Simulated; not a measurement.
**Geometry relaxation of SiH₂Cl₂**

The run: geometry relaxation of SiH₂Cl₂, SMILES Cl[SiH2]Cl. Method and program: PBE0/def2-SVP, RKS.

The geometry comes from this level: PBE0-D4/def2-TZVP. Figures and captions count atoms from 1; the log counts them from 0 in places.

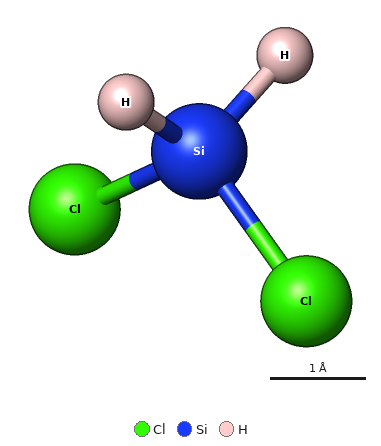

Fig. 1: The input geometry (ball-and-stick view, seen at a tilt). Bond lengths as drawn: Cl–Si 2.04 Å and H–Si 1.48 Å.

**The input**
```yaml
crystal:
  periodic: [false, false, false]
  atoms:
    - symbol: Cl
      position_ang: [-1.036100, -0.393400, 1.609300]
    - symbol: Si
      position_ang: [0.136800, -0.071700, -0.028900]
    - symbol: Cl
      position_ang: [-0.799200, 1.196800, -1.324000]
    - symbol: H
      position_ang: [0.352000, -1.362200, -0.711200]
    - symbol: H
      position_ang: [1.396500, 0.556600, 0.413400]
basis:
  gaussian:
    orbitals: def2-SVP
relax: {}
hamiltonian:
  xc: pbe0
```

Run on 1 thread of Arm Neoverse V2, 112 GiB of memory available, shared host.

Launch command:
```bash
dft run run.yaml --threads 1 --pin off --max-ram 3480MiB --events-out events.jsonl --progress --plain --runs-dir runs
```

**The program's output**
```
The last accepted step is kept in runs//last_step.txt (removed where the run ends without a failure and the disk answers)
Functional definition: PBE0
  name "PBE0"
  parameter a = 0.25
  parameter kappa = 0.804
  parameter beta = 0.06672455060314922
  exchange = (1 - a)*pbe_x(kappa = kappa, mu = beta*pi^2/3) + a*exact_x
  correlation = pbe_c(beta = beta)
629 factors; integrals over basis functions are off by at most 1.1e-4 eV
mean field evaluation 1: about -32935.7927 eV, gradient 1.0e1 eV
mean field evaluation 2: about -32935.9024 eV, gradient 8.0e0 eV
mean field evaluation 4: about -32936.0602 eV, gradient 2.2e-1 eV
mean field evaluation 8: about -32936.0609 eV, gradient 5.6e-3 eV
mean field -32936.06093548 eV, -1210.3779145150 hartree, gradient 2.3e-5 eV, S^2 0.000000; 0 other end points of the search recorded, 0 dependent functions left out
the calculation of the forces begins
reference -32936.06095458 eV, -1210.3779152168 hartree; 25, 25 occupied and 39, 39 virtual orbitals, 629 factors
relax step   1: F+E_penalty+E_count = -32936.06093548 eV  Δ(F+E_penalty+E_count) = +0.000e0 eV  max|allowed force component| = 2.706e-1 eV/Å  Δτ_max = 0.0000 Å  (21 SCF iters, accepted)
these checks for a lower state are left out or cut short: starts, cluster_reference, orbital_swaps, neighbouring_geometries, increment
629 factors; integrals over basis functions are off by at most 1.2e-4 eV
mean field evaluation 16: about -32936.0670 eV, gradient 1.2e-2 eV
mean field -32936.06696495 eV, -1210.3781360938 hartree, gradient 1.9e-5 eV, S^2 0.000000; 0 other end points of the search recorded, 0 dependent functions left out
the calculation of the forces begins
reference -32936.06698404 eV, -1210.3781367954 hartree; 25, 25 occupied and 39, 39 virtual orbitals, 629 factors
relax step   2: F+E_penalty+E_count = -32936.06696495 eV  Δ(F+E_penalty+E_count) = -6.029e-3 eV  max|allowed force component| = 6.163e-2 eV/Å  Δτ_max = 0.0193 Å  (21 SCF iters, accepted)
these checks for a lower state are left out or cut short: starts, cluster_reference, orbital_swaps, neighbouring_geometries, increment
629 factors; integrals over basis functions are off by at most 1.2e-4 eV
mean field -32936.06736486 eV, -1210.3781507902 hartree, gradient 2.6e-5 eV, S^2 0.000000; 0 other end points of the search recorded, 0 dependent functions left out
the calculation of the forces begins
reference -32936.06738395 eV, -1210.3781514917 hartree; 25, 25 occupied and 39, 39 virtual orbitals, 629 factors
relax step   3: F+E_penalty+E_count = -32936.06736486 eV  Δ(F+E_penalty+E_count) = -3.999e-4 eV  max|allowed force component| = 2.170e-2 eV/Å  Δτ_max = 0.0055 Å  (19 SCF iters, accepted)
these checks for a lower state are left out or cut short: starts, cluster_reference, orbital_swaps, neighbouring_geometries, increment
629 factors; integrals over basis functions are off by at most 1.2e-4 eV
mean field -32936.06738043 eV, -1210.3781513624 hartree, gradient 3.4e-5 eV, S^2 0.000000; 0 other end points of the search recorded, 0 dependent functions left out
the calculation of the forces begins
reference -32936.06739952 eV, -1210.3781520640 hartree; 25, 25 occupied and 39, 39 virtual orbitals, 629 factors
relax step   4: F+E_penalty+E_count = -32936.06738043 eV  Δ(F+E_penalty+E_count) = -1.557e-5 eV  max|allowed force component| = 2.977e-3 eV/Å  Δτ_max = 0.0010 Å  (16 SCF iters, accepted)
629 factors; integrals over basis functions are off by at most 1.2e-4 eV
mean field evaluation 32: about -32935.8767 eV, gradient 8.7e0 eV
```

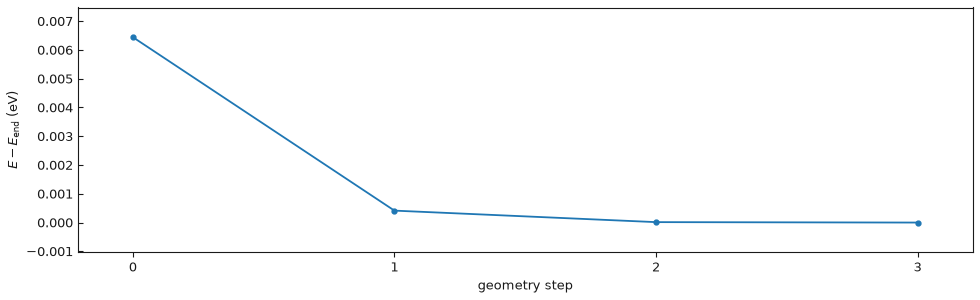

Fig. 2: Progress of the relaxation, step by step (the first geometry is step 0 here and step 1 in the log). The largest moves after the best rigid fit, 0.015 Å, are those of Cl1 and Cl3. By element the largest moves are Cl 0.015 Å, H 0.010 Å, Si 0.001 Å. Among the contacts that change: Cl1–Si2 2.040 → 2.056 Å, Si2–H4 1.476 → 1.483 Å. After 3 geometry steps the energy has fallen by 0.006 eV. The largest force component goes from 0.27 to 0.003 eV/Å. (Atoms are counted from 1 in the order of the input.)

```
mean field -32936.06738043 eV, -1210.3781513624 hartree, gradient 3.4e-5 eV, S^2 0.000000; 1 other end points of the search recorded, 0 dependent functions left out
the calculation of the forces begins
reference -32936.06739952 eV, -1210.3781520640 hartree; 25, 25 occupied and 39, 39 virtual orbitals, 629 factors
Total energy: -32936.06739952 eV, -1210.3781520640 hartree
Atom 0 at    -1.045131    -0.395292     1.620928 Å, force     0.000493    -0.000007    -0.000444 eV/Å
Atom 1 at     0.138070    -0.072282    -0.029115 Å, force    -0.002977     0.001343     0.000470 eV/Å
Atom 2 at    -0.806636     1.206142    -1.332999 Å, force     0.000463    -0.000439     0.000321 eV/Å
Atom 3 at     0.357747    -1.369064    -0.714408 Å, force     0.000656    -0.001100    -0.000555 eV/Å
Atom 4 at     1.405950     0.556596     0.414194 Å, force     0.001366     0.000204     0.000209 eV/Å
Dipole moment:     0.251352    -0.112855    -0.040889 e Å
```

**Trajectory as extended XYZ (Å, eV, eV/Å), 4 frames, from step=1 to step=4**
```
5
Properties=species:S:1:pos:R:3:forces:R:3 step=1 energy=-32936.06094
Cl   -1.0361   -0.3934    1.6093   -0.1919  -0.0541   0.2706
Si    0.1368   -0.0717   -0.0289    0.1598  -0.0725  -0.0249
Cl   -0.7992    1.1968   -1.3240   -0.1538   0.2102  -0.2157
H     0.3520   -1.3622   -0.7112    0.0441  -0.1317  -0.0676
H     1.3965    0.5566    0.4134    0.1418   0.0481   0.0377
5
Properties=species:S:1:pos:R:3:forces:R:3 step=2 energy=-32936.06696
Cl   -1.0460   -0.3973    1.6252    0.0340   0.0173  -0.0612
Si    0.1365   -0.0716   -0.0289   -0.0616   0.0278   0.0101
Cl   -0.8069    1.2087   -1.3371    0.0253  -0.0442   0.0519
H     0.3609   -1.3665   -0.7127   -0.0142  -0.0287  -0.0170
H     1.4056    0.5528    0.4121    0.0166   0.0278   0.0162
5
Properties=species:S:1:pos:R:3:forces:R:3 step=3 energy=-32936.06737
Cl   -1.0457   -0.3947    1.6204    0.0071  -0.0016  -0.0039
Si    0.1390   -0.0727   -0.0293   -0.0217   0.0098   0.0034
Cl   -0.8073    1.2061   -1.3323    0.0066  -0.0045   0.0016
H     0.3577   -1.3695   -0.7146    0.0037  -0.0023  -0.0009
H     1.4063    0.5569    0.4144    0.0042  -0.0013  -0.0003
5
Properties=species:S:1:pos:R:3:forces:R:3 step=4 energy=-32936.06738
Cl   -1.0451   -0.3953    1.6209    0.0005   0.0000  -0.0004
Si    0.1381   -0.0723   -0.0291   -0.0030   0.0013   0.0005
Cl   -0.8066    1.2061   -1.3330    0.0005  -0.0004   0.0003
H     0.3577   -1.3691   -0.7144    0.0007  -0.0011  -0.0006
H     1.4060    0.5566    0.4142    0.0014   0.0002   0.0002
```

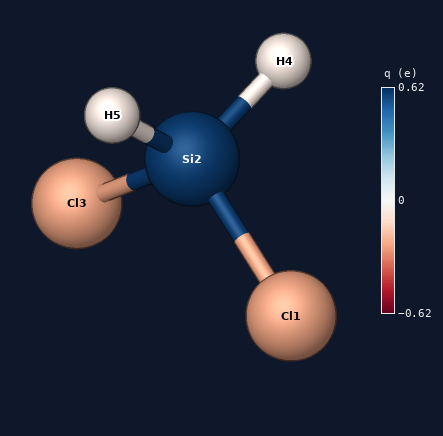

Fig. 3: Mulliken charges, as the colour of each atom (ball-and-stick view, seen at a tilt; atoms are numbered from 1 in the order of the input). By element: Cl −0.24, Si +0.59 and H −0.05 e.

**Key numbers**

```tsv
quantity	value
outcome	converged
total energy	−1210.378152 hartree
basis functions	64
largest force	0.003 eV/Å
SCF solution under orbital rotations	stable
dipole moment	1.34 D
wall time	7.8 s
peak memory	0.12 GiB
```
